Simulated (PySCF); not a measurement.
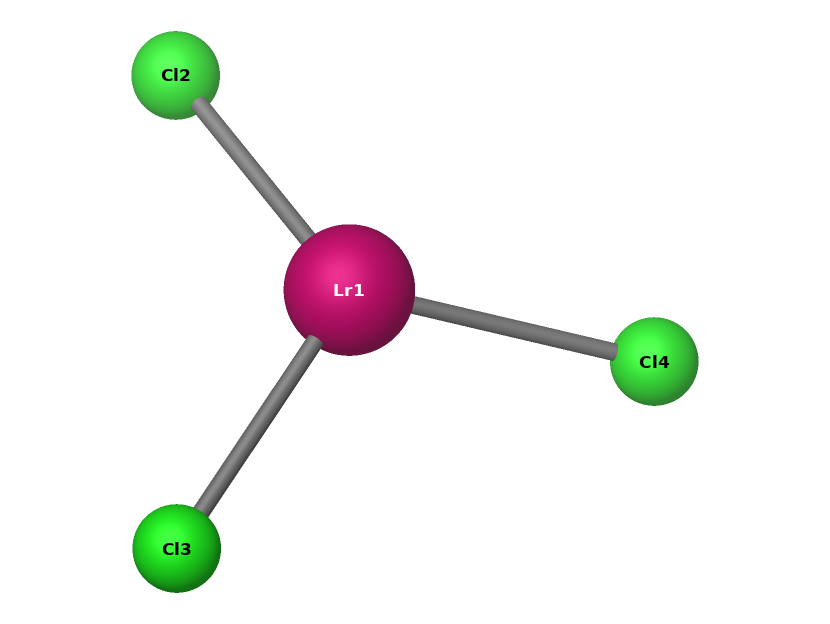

The atoms are numbered. The species is neutral and a spin singlet. The geometry was computed by an optimisation with PBE/RSC97/def2-SVP with core potentials.

Estimate the angles Cl2–Lr1–Cl3.

```json
{"angle": "Cl2–Lr1–Cl3", "degrees": "115.4"}
```

The search tried a few shapes and spins; others may lie lower.

The calculation behind this (4 atoms in its input) took 67 s (wall time) on 4 threads (processor not recorded).
